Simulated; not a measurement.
# AlF6S, Al, F6S and more: nudged elastic band, single point and relaxing the atoms

Aim: for AlF6S, Al, F6S and more, 5 runs in a chain (nudged elastic band, single point and relaxing the atoms).

Computed with an electronic-structure code (DFT unrestricted PBE0, Gaussian basis def2-TZVPD, and further levels as typed in the inputs, unless a step's input says otherwise).

## (1) The structure to begin with

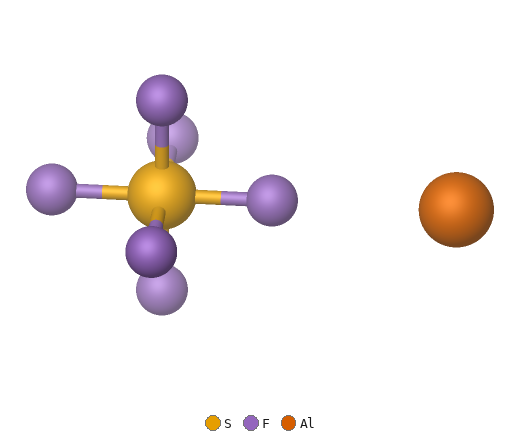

Start, viewed from a chosen angle; sulfur amber, fluorine purple, aluminium orange.

Structure file:

```xyz
8

S     0.0000    0.0000    0.0000
F     1.5700    0.0000    0.0000
F    -1.5700    0.0000    0.0000
F     0.0000    1.5700    0.0000
F     0.0000   -1.5700    0.0000
F     0.0000    0.0000    1.5700
F     0.0000    0.0000   -1.5700
Al    0.0000    0.0000    4.2000
```

## (2) Nudged elastic band: AlF6S

input.yaml reads:

```yaml
crystal:
  periodic: [false, false, false]
  atoms:
    - { symbol: S, position_ang: [0.0, 0.0, 0.0] }
    - { symbol: F, position_ang: [1.57, 0.0, 0.0] }
    - { symbol: F, position_ang: [-1.57, 0.0, 0.0] }
    - { symbol: F, position_ang: [0.0, 1.57, 0.0] }
    - { symbol: F, position_ang: [0.0, -1.57, 0.0] }
    - { symbol: F, position_ang: [0.0, 0.0, 1.57] }
    - { symbol: F, position_ang: [0.0, 0.0, -1.57] }
    - { symbol: Al, position_ang: [0.0, 0.0, 4.2] }
magnetization:
  spin_polarized: true
  initial_magnetization: 1
basis:
  gaussian: { orbitals: def2-TZVPD }
hamiltonian:
  xc: pbe0
scf:
  lower_state_search: light
neb:
  images: 7
  climbing: true
  max_iterations: 60
  f_tol: 0.05
  final_atoms:
    - { symbol: S, position_ang: [0, 0, 0] }
    - { symbol: F, position_ang: [1.57, 0.0, 0.0] }
    - { symbol: F, position_ang: [-1.57, 0.0, 0.0] }
    - { symbol: F, position_ang: [0.0, 1.57, 0.0] }
    - { symbol: F, position_ang: [0.0, -1.57, 0.0] }
    - { symbol: F, position_ang: [0, 0, 3.9] }
    - { symbol: F, position_ang: [0.0, 0.0, -1.57] }
    - { symbol: Al, position_ang: [0, 0, 5.57] }
```

Launch:

```
> dft run input.yaml --threads 8 --pin off --max-ram 20480MiB --backend cpu --events-out ev --progress --plain --runs-dir out
```

The program printed, cut to the lines that bear on the results:

```text
Warning: RAYON_NUM_THREADS=8 ignored (pool sized by the plan → 8); use --threads N
[...]
Functional definition: PBE0
[...]
1791 factors; their error is unknown
[...]
mean field -33715.78634938 eV, -1239.0322949588 hartree, gradient 4.3e-10 eV, S^2 0.757476; 7 other end points of the search recorded, 0 dependent functions left out
[...]
reference -33715.78640577 eV, -1239.0322970313 hartree; 42, 41 occupied and 287, 288 virtual orbitals, 1791 factors
1791 factors; their error is unknown
[...]
mean field -33718.25328707 eV, -1239.1229532470 hartree, gradient 5.5e-5 eV, S^2 0.752964; 0 other end points of the search recorded, 0 dependent functions left out
[...]
reference -33718.25333834 eV, -1239.1229551311 hartree; 42, 41 occupied and 287, 288 virtual orbitals, 1791 factors
WARN: NEB end point (image 0): max|allowed force component| = 9.219e-1 eV/Å (the criterion of neb.relax_end_points is 1.000e-2). That is over neb.f_tol: it is no minimum, so the barrier can be far off. Relax it first
WARN: NEB end point (image 8): max|allowed force component| = 1.311e0 eV/Å (the criterion of neb.relax_end_points is 1.000e-2). That is over neb.f_tol: it is no minimum, so the barrier can be far off. Relax it first
1791 factors; their error is unknown
[...]
mean field -33715.64999392 eV, -1239.0272839882 hartree, gradient 8.7e-8 eV, S^2 0.758631; 6 other end points of the search recorded, 0 dependent functions left out
[...]
reference -33715.65004759 eV, -1239.0272859607 hartree; 42, 41 occupied and 287, 288 virtual orbitals, 1791 factors
1791 factors; their error is unknown
[...]
1791 factors; their error is unknown
mean field -33717.47750869 eV, -1239.0944439172 hartree, gradient 2.3e-5 eV, S^2 0.753481; 0 other end points of the search recorded, 0 dependent functions left out
[...]
reference -33717.47755761 eV, -1239.0944457149 hartree; 42, 41 occupied and 287, 288 virtual orbitals, 1791 factors
[...]
1791 factors; their error is unknown
[...]
mean field -33718.26644508 eV, -1239.1234367950 hartree, gradient 2.6e-5 eV, S^2 0.753679; 0 other end points of the search recorded, 0 dependent functions left out
[...]
reference -33718.26649345 eV, -1239.1234385725 hartree; 42, 41 occupied and 287, 288 virtual orbitals, 1791 factors
[...]
1791 factors; their error is unknown
mean field -33718.23085676 eV, -1239.1221289482 hartree, gradient 1.7e-5 eV, S^2 0.753651; 0 other end points of the search recorded, 0 dependent functions left out
[...]
reference -33718.23090529 eV, -1239.1221307316 hartree; 42, 41 occupied and 287, 288 virtual orbitals, 1791 factors
[...]
1791 factors; their error is unknown
mean field -33718.38627455 eV, -1239.1278404466 hartree, gradient 1.8e-5 eV, S^2 0.753615; 0 other end points of the search recorded, 0 dependent functions left out
[...]
reference -33718.38632353 eV, -1239.1278422466 hartree; 42, 41 occupied and 287, 288 virtual orbitals, 1791 factors
[...]
1791 factors; their error is unknown
mean field -33717.95952715 eV, -1239.1121577688 hartree, gradient 1.5e-5 eV, S^2 0.753681; 0 other end points of the search recorded, 0 dependent functions left out
[...]
reference -33717.95957693 eV, -1239.1121595982 hartree; 42, 41 occupied and 287, 288 virtual orbitals, 1791 factors
[...]
1791 factors; their error is unknown
[...]
mean field -33718.34333483 eV, -1239.1262624409 hartree, gradient 1.2e-5 eV, S^2 0.753631; 0 other end points of the search recorded, 0 dependent functions left out
[...]
reference -33718.34338515 eV, -1239.1262642904 hartree; 42, 41 occupied and 287, 288 virtual orbitals, 1791 factors
```

## (3) The log goes on

The log, continued, cut to the lines that bear on the results:

```text
NEB iter   3: max|band force component| = 6.378e0 eV/Å  barrier→ = 0.0000 eV  barrier← = 2.4669 eV  Δτ_max = 0.1001 Å  (301 SCF iters)
[...]
NEB iter   6: max|band force component| = 4.641e0 eV/Å  barrier→ = -0.6295 eV  barrier← = 1.8375 eV  CI = image 1  Δτ_max = 0.1000 Å  (286 SCF iters)
[...]
NEB iter   9: max|band force component| = 3.857e0 eV/Å  barrier→ = 0.0270 eV  barrier← = 2.4939 eV  CI = image 1  Δτ_max = 0.1988 Å  (589 SCF iters)
[...]
NEB iter  12: max|band force component| = 2.417e-1 eV/Å  barrier→ = 0.0748 eV  barrier← = 2.5417 eV  CI = image 1  Δτ_max = 0.2000 Å  (337 SCF iters)
[...]
NEB iter  14: max|band force component| = 1.383e-1 eV/Å  barrier→ = 0.0642 eV  barrier← = 2.5312 eV  CI = image 1  Δτ_max = 0.0191 Å  (292 SCF iters)
[...]
1791 factors; their error is unknown
[...]
mean field -33715.65462967 eV, -1239.0274543488 hartree, gradient 2.2e-6 eV, S^2 0.756167; 0 other end points of the search recorded, 0 dependent functions left out
[...]
reference -33715.65468384 eV, -1239.0274563397 hartree; 42, 41 occupied and 287, 288 virtual orbitals, 1791 factors
[...]
1791 factors; their error is unknown
mean field -33715.65197658 eV, -1239.0273568498 hartree, gradient 3.0e-6 eV, S^2 0.756245; 0 other end points of the search recorded, 0 dependent functions left out
[...]
reference -33715.65203008 eV, -1239.0273588157 hartree; 42, 41 occupied and 287, 288 virtual orbitals, 1791 factors
[...]
1791 factors; their error is unknown
mean field -33715.73323502 eV, -1239.0303430420 hartree, gradient 8.1e-6 eV, S^2 0.756722; 0 other end points of the search recorded, 0 dependent functions left out
[...]
reference -33715.73329071 eV, -1239.0303450887 hartree; 42, 41 occupied and 287, 288 virtual orbitals, 1791 factors
[...]
1791 factors; their error is unknown
[...]
```

## (4) The log goes on

Output, continued, cut to the lines that bear on the results:

```text
mean field -33715.73748771 eV, -1239.0304993256 hartree, gradient 2.4e-6 eV, S^2 0.756159; 0 other end points of the search recorded, 0 dependent functions left out
[...]
reference -33715.73754061 eV, -1239.0305012698 hartree; 42, 41 occupied and 287, 288 virtual orbitals, 1791 factors
[...]
1791 factors; their error is unknown
mean field -33715.72576485 eV, -1239.0300685186 hartree, gradient 2.2e-6 eV, S^2 0.756498; 0 other end points of the search recorded, 0 dependent functions left out
[...]
reference -33715.72581957 eV, -1239.0300705294 hartree; 42, 41 occupied and 287, 288 virtual orbitals, 1791 factors
[...]
1791 factors; their error is unknown
mean field -33715.72707398 eV, -1239.0301166283 hartree, gradient 1.4e-6 eV, S^2 0.756204; 0 other end points of the search recorded, 0 dependent functions left out
[...]
reference -33715.72712745 eV, -1239.0301185931 hartree; 42, 41 occupied and 287, 288 virtual orbitals, 1791 factors
[...]
WARN: NEB: the barrier is in doubt: the climbing image shows signs of a second negative curvature. Check it with more images (neb.images), a lower neb.f_tol or relaxed end points
Total energy: -33715.72253810 eV, -1239.0299499377 hartree
Atom 0 at     0.000002     0.063136     0.007368 Å, force     0.000000     0.004448    -0.009650 eV/Å
Atom 1 at     1.586431     0.062274     0.026643 Å, force    -0.000328     0.003546    -0.005412 eV/Å
Atom 2 at    -1.586433     0.062275     0.026645 Å, force     0.000328     0.003546    -0.005412 eV/Å
Atom 3 at     0.000000     1.620566    -0.272864 Å, force    -0.000000    -0.000643    -0.007925 eV/Å
Atom 4 at     0.000000    -1.494892     0.323674 Å, force    -0.000000    -0.000244    -0.004511 eV/Å
Atom 5 at     0.000001     0.388391     1.654705 Å, force    -0.000000    -0.007089     0.030308 eV/Å
Atom 6 at    -0.000000    -0.234563    -1.528039 Å, force    -0.000000    -0.005528     0.007050 eV/Å
Atom 7 at    -0.000002    -0.467187     3.961868 Å, force     0.000000     0.001964    -0.004449 eV/Å
Dipole moment:    -0.000000    -0.044223     0.248804 e Å
this run last wrote the band of iteration 16 to <dir>
```

It took 28 min on 8 threads of Intel Xeon Platinum 8375C at 2.90GHz (Ice Lake), shared host; peak memory 2.7 GiB.

## (5) What the band shows

The 7 inner images lie between the fixed ends 0 and 8. Energy is taken from image 0, and the path length is the program's own coordinate along the band.

| image | path (Å) | energy (eV) | S1–F6 (Å) | F6–Al8 (Å) | band force (eV/Å) |
| --- | --- | --- | --- | --- | --- |
| 0 | 0.000 | 0.0000 | 1.57 | 2.63 | - |
| 1* | 0.831 | 0.0639 | 1.68 | 2.46 | 0.029 |
| 2 | 1.285 | -1.8533 | 2.11 | 1.88 | 0.003 |
| 3 | 1.740 | -2.5574 | 2.58 | 1.68 | 0.006 |
| 4 | 2.194 | -2.6082 | 2.90 | 1.67 | 0.013 |
| 5 | 2.648 | -2.6114 | 2.94 | 1.67 | 0.014 |
| 6 | 3.103 | -2.6035 | 3.19 | 1.67 | 0.000 |
| 7 | 3.557 | -2.5799 | 3.56 | 1.67 | 0.000 |
| 8 | 4.011 | -2.4669 | 3.90 | 1.67 | - |

The star marks the climbing image.

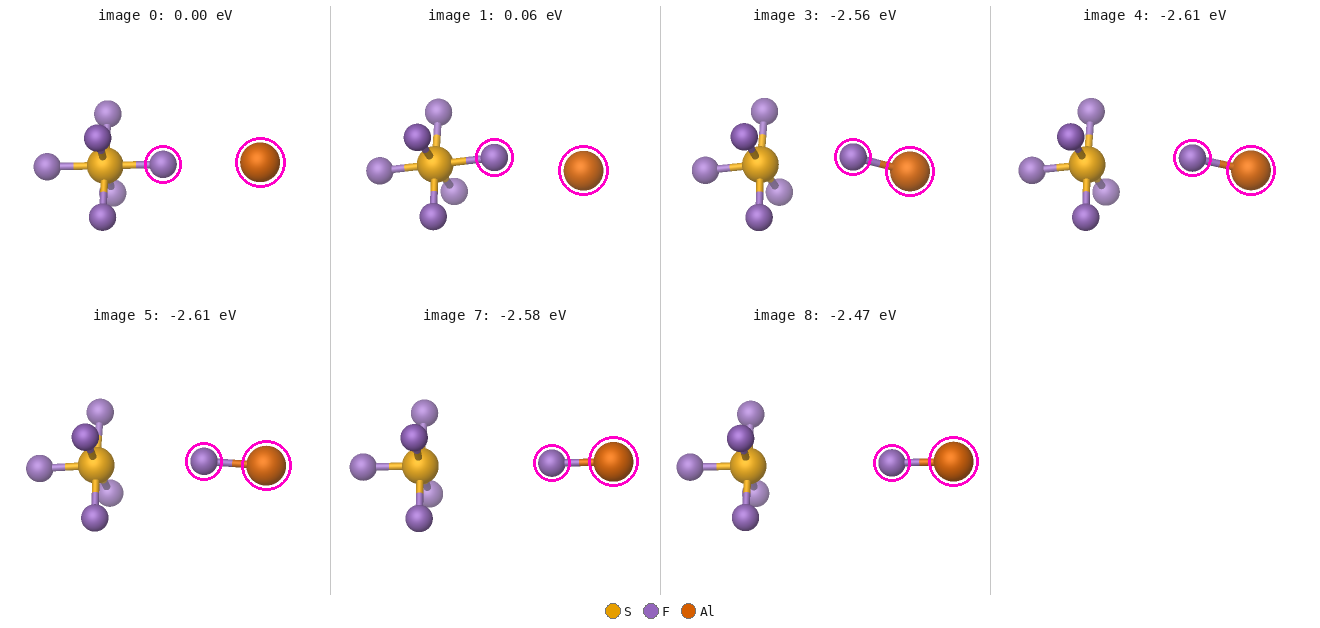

The images of the last band, seen from a free direction. Ringed: F6, Al8. Sticks join atoms closer than a bonding distance in each image.

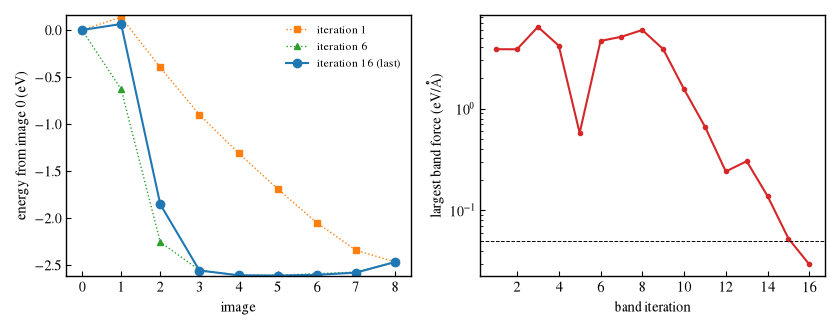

Left: energy of each image for early iterations and the last one (lines only join the points; early values far above the last band run off the scale). Right: the largest band force by iteration, with the threshold dashed.

The top of the band by iteration:

| iteration | highest image above image 0 (eV) | largest band force (eV/Å) |
| --- | --- | --- |
| 1 | 0.1364 | 3.847 |
| 3 | 0.0000 | 6.378 |
| 5 | 0.0000 | 0.578 |
| 7 | 0.0000 | 5.101 |
| 9 | 0.0270 | 3.857 |
| 11 | 0.1063 | 0.667 |
| 13 | 0.0652 | 0.305 |
| 15 | 0.0639 | 0.053 |
| 16 | 0.0639 | 0.029 |

Positions of all images (Å):

```xyz
8
image=0 dE=0.0000
S     0.000    0.000    0.000
F     1.570    0.000    0.000
F    -1.570    0.000    0.000
F     0.000    1.570    0.000
F     0.000   -1.570    0.000
F     0.000    0.000    1.570
F     0.000    0.000   -1.570
Al    0.000    0.000    4.200
8
image=1 dE=0.0639
S     0.000    0.063    0.007
F     1.586    0.062    0.027
F    -1.586    0.062    0.027
F     0.000    1.621   -0.273
F     0.000   -1.495    0.324
F     0.000    0.388    1.655
F     0.000   -0.235   -1.528
Al    0.000   -0.467    3.962
8
image=2 dE=-1.8533
S     0.000    0.066   -0.045
F     1.624    0.067    0.000
F    -1.624    0.067    0.000
F     0.000    1.668   -0.274
F     0.000   -1.537    0.273
F     0.000    0.318    2.047
F     0.000   -0.201   -1.564
Al    0.000   -0.449    3.765
8
image=3 dE=-2.5574
S     0.000    0.064   -0.121
F     1.613    0.065   -0.083
F    -1.613    0.065   -0.083
F     0.000    1.655   -0.352
F     0.000   -1.528    0.187
F     0.000    0.383    2.436
F     0.000   -0.199   -1.644
Al    0.000   -0.506    3.861
8
image=4 dE=-2.6082
S     0.000    0.067   -0.210
F     1.607    0.070   -0.174
F    -1.607    0.070   -0.174
F     0.000    1.655   -0.447
F     0.000   -1.515    0.100
F     0.000    0.311    2.677
F     0.000   -0.199   -1.735
Al    0.000   -0.459    4.164
8
image=5 dE=-2.6114
S     0.000    0.031   -0.240
F     1.607    0.033   -0.203
F    -1.607    0.033   -0.203
F     0.000    1.635   -0.327
F     0.000   -1.569   -0.079
F     0.000    0.123    2.696
F     0.000   -0.089   -1.783
Al    0.000   -0.196    4.340
8
image=6 dE=-2.6035
S     0.000    0.000   -0.307
F     1.605    0.000   -0.269
F    -1.605    0.000   -0.269
F     0.000    1.605   -0.270
F     0.000   -1.605   -0.269
F     0.000    0.000    2.884
F     0.000    0.000   -1.855
Al    0.000   -0.001    4.557
8
image=7 dE=-2.5799
S     0.000    0.000   -0.401
F     1.604    0.000   -0.362
F    -1.604    0.000   -0.362
F     0.000    1.604   -0.362
F     0.000   -1.604   -0.362
F     0.000    0.000    3.163
F     0.000    0.000   -1.949
Al    0.000    0.000    4.834
8
image=8 dE=-2.4669
S     0.000    0.000   -0.463
F     1.570    0.000   -0.463
F    -1.570    0.000   -0.463
F     0.000    1.570   -0.463
F     0.000   -1.570   -0.463
F     0.000    0.000    3.438
F     0.000    0.000   -2.033
Al    0.000    0.000    5.107
```

## (6) Single point: Al

input.yaml reads:

```yaml
crystal:
  periodic: [false, false, false]
  atoms:
    - { symbol: Al, position_ang: [0.0, 0.0, 0.0] }
magnetization:
  spin_polarized: true
  initial_magnetization: 1
basis:
  gaussian: { orbitals: def2-TZVPD }
hamiltonian:
  xc: pbe0
```

Launch:

```
> dft run input.yaml --threads 8 --pin off --max-ram 20480MiB --backend cpu --events-out ev --progress --plain --runs-dir out
```

The program printed:

```text
Warning: RAYON_NUM_THREADS=8 ignored (pool sized by the plan → 8); use --threads N
Engine: dft, x86_64-unknown-linux-gnu
[... 1 set-up line as earlier in the session ...]
  parameter a = 0.25
  parameter kappa = 0.804
  parameter beta = 0.06672455060314922
  exchange = (1 - a)*pbe_x(kappa = kappa, mu = beta*pi^2/3) + a*exact_x
  correlation = pbe_c(beta = beta)
294 factors; their error is unknown
mean field evaluation 1: about -6591.8701 eV, gradient 1.7e0 eV
mean field evaluation 2: about -6591.9151 eV, gradient 4.3e-1 eV
mean field evaluation 4: about -6591.9185 eV, gradient 3.3e-2 eV
mean field evaluation 8: about -6591.9310 eV, gradient 5.1e-4 eV
mean field -6591.93099356 eV, -242.2489958421 hartree, gradient 5.3e-5 eV, S^2 0.757211; 0 other end points of the search recorded, 0 dependent functions left out
reference -6591.93101186 eV, -242.2489965146 hartree; 7, 6 occupied and 36, 37 virtual orbitals, 294 factors
Total energy: -6591.93101186 eV, -242.2489965146 hartree
```

It took 0.14 s on 8 threads of Intel Xeon Platinum 8375C at 2.90GHz (Ice Lake), shared host; peak memory 0.098 GiB.

## (7) Relaxing the atoms: F6S, PBE0, Gaussian basis def2-TZVPD

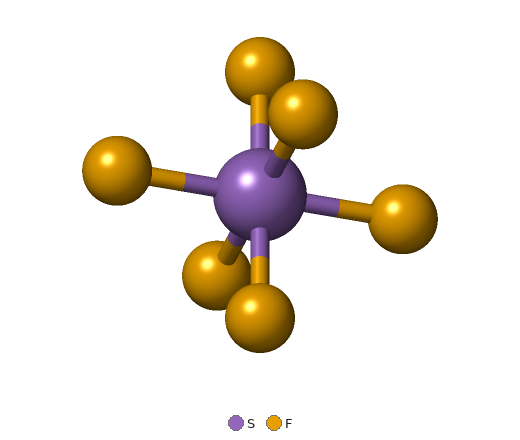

The structure of this step (sulfur purple, fluorine amber).

input.yaml reads:

```yaml
relax:
  f_tol: 0.001
  max_steps: 200
crystal:
  periodic: [false, false, false]
  atoms:
    - { symbol: S, position_ang: [0.0, 0.0, 0.0] }
    - { symbol: F, position_ang: [1.57, 0.0, 0.0] }
    - { symbol: F, position_ang: [-1.57, 0.0, 0.0] }
    - { symbol: F, position_ang: [0.0, 1.57, 0.0] }
    - { symbol: F, position_ang: [0.0, -1.57, 0.0] }
    - { symbol: F, position_ang: [0.0, 0.0, 1.57] }
    - { symbol: F, position_ang: [0.0, 0.0, -1.57] }
basis:
  gaussian: { orbitals: def2-TZVPD }
hamiltonian:
  xc: pbe0
```

Launch:

```
> dft run input.yaml --threads 8 --pin off --max-ram 20480MiB --backend cpu --events-out ev --progress --plain --runs-dir out
```

The program printed, cut to the lines that bear on the results:

```text
Warning: RAYON_NUM_THREADS=8 ignored (pool sized by the plan → 8); use --threads N
[...]
[... 1 set-up line as earlier in the session ...]
[...]
1497 factors; their error is unknown
[...]
mean field -27123.94273996 eV, -996.7865104250 hartree, gradient 1.9e-5 eV, S^2 0.000000; 0 other end points of the search recorded, 0 dependent functions left out
[...]
reference -27123.94278489 eV, -996.7865120760 hartree; 35, 35 occupied and 251, 251 virtual orbitals, 1497 factors
relax step   1: F+E_penalty+E_count = -27123.94273996 eV  Δ(F+E_penalty+E_count) = +0.000e0 eV  max|allowed force component| = 1.839e-1 eV/Å  Δτ_max = 0.0000 Å  (29 SCF iters, accepted)
[...]
relax step   3: F+E_penalty+E_count = -27123.94518461 eV  Δ(F+E_penalty+E_count) = -9.188e-4 eV  max|allowed force component| = 1.242e-3 eV/Å  Δτ_max = 0.0027 Å  (30 SCF iters, accepted)
[...]
mean field -27123.94518467 eV, -996.7866002662 hartree, gradient 2.5e-5 eV, S^2 0.000000; 1 other end points of the search recorded, 0 dependent functions left out
[...]
reference -27123.94522955 eV, -996.7866019156 hartree; 35, 35 occupied and 251, 251 virtual orbitals, 1497 factors
Total energy: -27123.94522955 eV, -996.7866019156 hartree
Atom 0 at    -0.000000     0.000000    -0.000000 Å, force     0.000000    -0.000000    -0.000000 eV/Å
Atom 1 at     1.565611     0.000000    -0.000000 Å, force    -0.000875     0.000000     0.000000 eV/Å
Atom 2 at    -1.565611    -0.000000    -0.000000 Å, force     0.000875     0.000000    -0.000000 eV/Å
Atom 3 at     0.000000     1.565611    -0.000000 Å, force     0.000000    -0.000875    -0.000000 eV/Å
Atom 4 at    -0.000000    -1.565611    -0.000000 Å, force     0.000000     0.000875    -0.000000 eV/Å
Atom 5 at    -0.000000     0.000000     1.565611 Å, force     0.000000     0.000000    -0.000875 eV/Å
Atom 6 at    -0.000000     0.000000    -1.565611 Å, force    -0.000000     0.000000     0.000875 eV/Å
Dipole moment:    -0.000000    -0.000000     0.000000 e Å
```

It took 14 s on 8 threads of Intel Xeon Platinum 8375C at 2.90GHz (Ice Lake), shared host; peak memory 1.1 GiB.

Step by step:

| step | E - E(step 1) (eV) | largest force component (eV/Å) |
| --- | --- | --- |
| 1 | 0.0000 | 0.1839 |
| 2 | -0.0015 | 0.1131 |
| 3 | -0.0024 | 0.0012 |
| 4 | -0.0024 | 0.0009 |

Step 1 is the start.

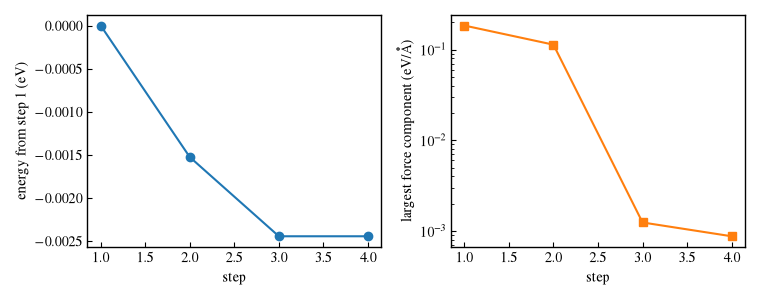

Energy and largest force along the relaxation.

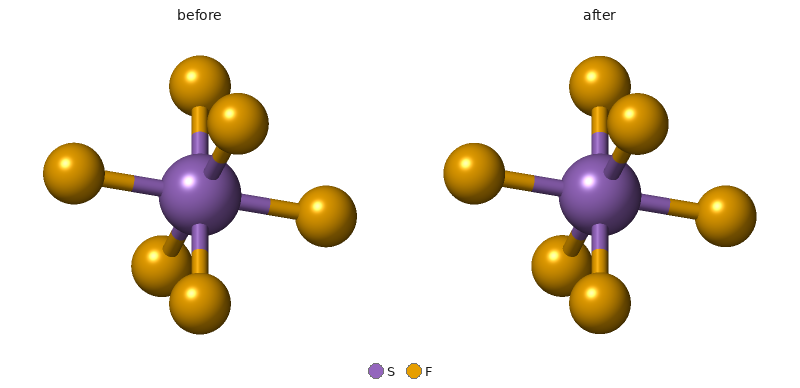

Before and after, at one scale. The change is too small to see at this scale.

Before: Bond lengths: S1–F2 1.570 Å, S1–F3 1.570 Å, S1–F4 1.570 Å, S1–F5 1.570 Å, S1–F6 1.570 Å, S1–F7 1.570 Å. Angles (14 of 15 angles, heavy atoms first): F2–S1–F3 180.0°, F2–S1–F4 90.0°, F2–S1–F5 90.0°, F2–S1–F6 90.0°, F2–S1–F7 90.0°, F3–S1–F4 90.0°, F3–S1–F5 90.0°, F3–S1–F6 90.0°, F3–S1–F7 90.0°, F4–S1–F5 180.0°, F4–S1–F6 90.0°, F4–S1–F7 90.0°, F5–S1–F6 90.0°, F5–S1–F7 90.0°.

After: Bond lengths: S1–F2 1.566 Å, S1–F3 1.566 Å, S1–F4 1.566 Å, S1–F5 1.566 Å, S1–F6 1.566 Å, S1–F7 1.566 Å. Angles (14 of 15 angles, heavy atoms first): F2–S1–F3 180.0°, F2–S1–F4 90.0°, F2–S1–F5 90.0°, F2–S1–F6 90.0°, F2–S1–F7 90.0°, F3–S1–F4 90.0°, F3–S1–F5 90.0°, F3–S1–F6 90.0°, F3–S1–F7 90.0°, F4–S1–F5 180.0°, F4–S1–F6 90.0°, F4–S1–F7 90.0°, F5–S1–F6 90.0°, F5–S1–F7 90.0°.

(Continued in part 2 of 2.)
